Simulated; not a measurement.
# C$_{3}$HFNa (charge +1): what the fields show

```yaml
atoms:
  - { symbol: C, position_ang: [-0.5399, 0.4275, 1.6501] }
  - { symbol: C, position_ang: [0.3183, 0.0422, -0.7879] }
  - { symbol: C, position_ang: [-0.0642, 0.2240, 0.4026] }
  - { symbol: F, position_ang: [0.2268, 0.3939, 2.6854] }
  - { symbol: Na, position_ang: [1.1268, -0.3154, -3.0285] }
  - { symbol: H, position_ang: [-1.5943, 0.6346, 1.8903] }
```

Geometry: r2SCAN-D4/def2-SVP.

These are results of an electronic-structure code, isolated molecule in a Gaussian basis; Kohn-Sham density functional theory, functional PBE0, not measurements.

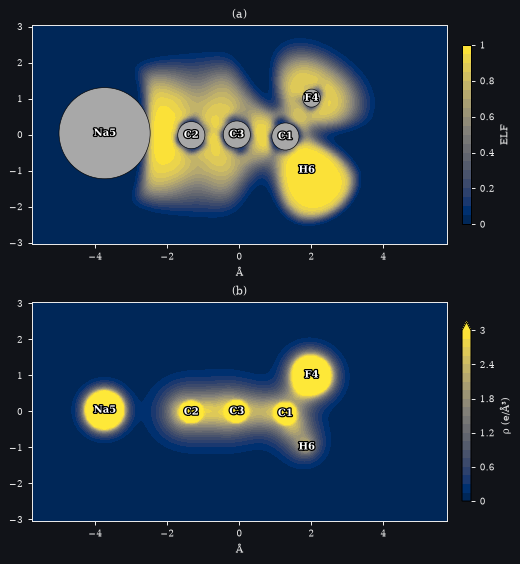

Figure 1. (a) electron localisation function; (b) electron density on the molecular plane. Grey discs cover the atomic cores in the ELF map.

**Describe what can be read from this map.**

- The section cuts through C, F, Na and H sites.
- C–C (1.26 Å): ρ at the midpoint is about 2.7 e/Å³; the ELF peaks at about 0.90 between the atoms: a multiple bond.
- C–F (1.29 Å): ρ is about 2.7 e/Å³ halfway; the ELF peaks at about 0.85 between the atoms (a polar covalent bond).
- C–Na (2.41 Å): ρ at the midpoint is about 0.22 e/Å³; the ELF peaks at about 1 in the valence shell of C, 0.8 Å from its nucleus, and is about 0.50 at the midpoint.
- C–H (1.10 Å): the density is about 2.2 e/Å³ at the midpoint; the ELF climbs to about 1 towards the hydrogen, as it does in any bond to H; a covalent bond by its length.
- C–C (1.35 Å): ρ is about 2.3 e/Å³ halfway; the ELF peaks at about 0.95 between the atoms (a covalent bond).
- The ELF also peaks beside F4, away from the bonds: lone-pair regions.

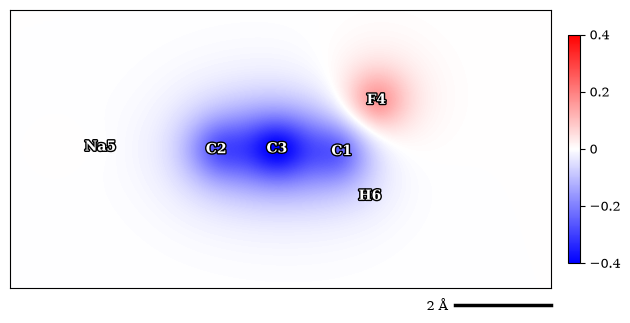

Figure 2. The HOMO−1 on a plane 0.8 Å above the molecular plane (values in Å⁻³ᐟ²; the overall sign is arbitrary).

**Describe this orbital and give its energy.**

By Hirshfeld shares it lies mainly on C3 (about 45 %), C2 (about 25 %), C1 (about 20 %) and F4 (about 10 %); it changes sign across the molecular plane (π type); π-bonding across C1–C3 and C2–C3; π-antibonding (a node) across C1–F4. Its energy is −13.73 eV.

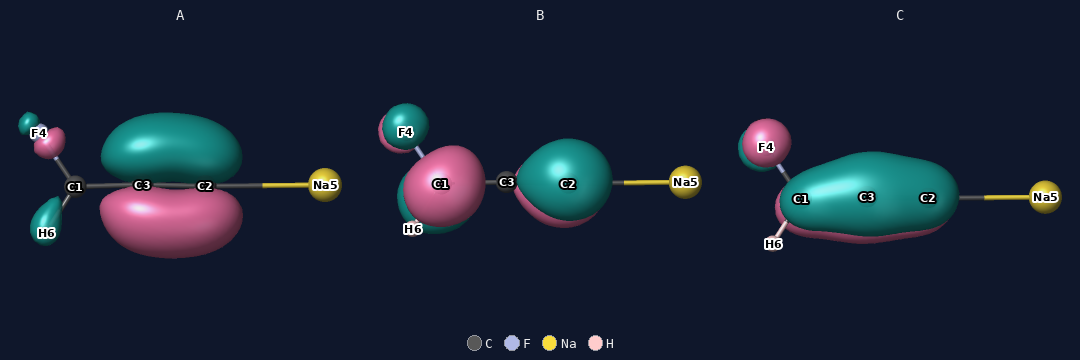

Figure 3. Three frontier orbitals at ±0.15 Å⁻³ᐟ² (teal and pink are the two phases), in no order.

**Order the three orbitals by energy and name them.**

C is the HOMO−1 (−13.73 eV). It lies mainly on C3 (about 45 %), C2 (about 25 %), C1 (about 20 %) and F4 (about 10 %); it changes sign across the molecular plane (π type); π-bonding across C1–C3 and C2–C3; π-antibonding (a node) across C1–F4. A is the HOMO (−12.84 eV). Its weight (Hirshfeld) is mainly on C3 (about 45 %) and C2 (about 45 %); it is symmetric in the molecular plane (an in-plane orbital: σ, lone-pair or in-plane π type). B is the LUMO (−8.15 eV). By Hirshfeld shares it lies mainly on C2 (about 35 %), C1 (about 35 %), C3 (about 10 %) and F4 (about 10 %); it changes sign across the molecular plane (π type); π-bonding across C2–C3; π-antibonding (a node) across C1–C3.

**What is the HOMO–LUMO gap?**

4.69 eV between the orbital energies.

Run time: the run behind this (6 atoms in its input) needed 5.4 s of wall time on 2 threads of Arm Neoverse V1. Launch command: `dft run input.yaml --threads 2 --pin off --max-ram 4350MiB --events-out events.jsonl --progress --plain --runs-dir runs`. The host was shared with other jobs. The program was a development build.
